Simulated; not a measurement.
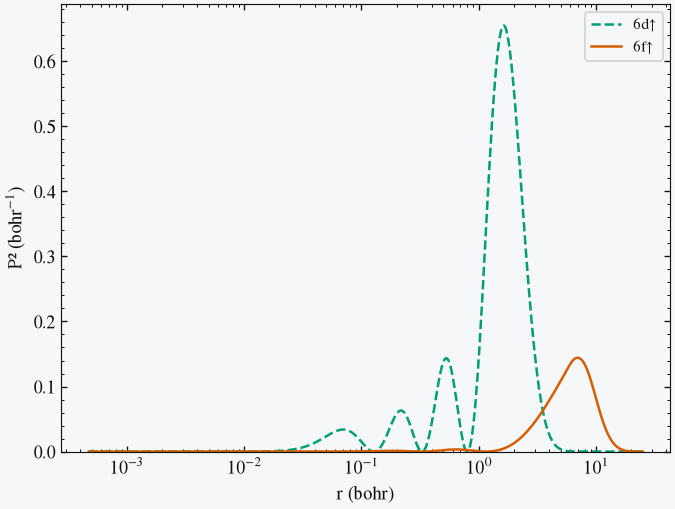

System: Sg⁺ (Z = 106, 105 electrons), configuration [Xe] 4f14 5d10 5f14 6s2 6p5 6d3 6f1 7s2 (high spin). Computed with the in-house radial solver: scalar-relativistic Kohn-Sham, MS2 meta-GGA, spin-polarised, spherical densities, finite nucleus.

The plot shows the radial probability densities P² of 6f up and 6d up.

Describe it and give its main numbers.

6d up: outer maximum at 1.64 bohr, ⟨r⟩ = 1.96 bohr, 3 nodes, eigenvalue −19.6 eV; 6f up: outer maximum at 7.00 bohr, ⟨r⟩ = 7.57 bohr, 2 nodes, eigenvalue −2.58 eV.

Cost: the run behind this took 0.34 s of wall time on one thread (processor not recorded).
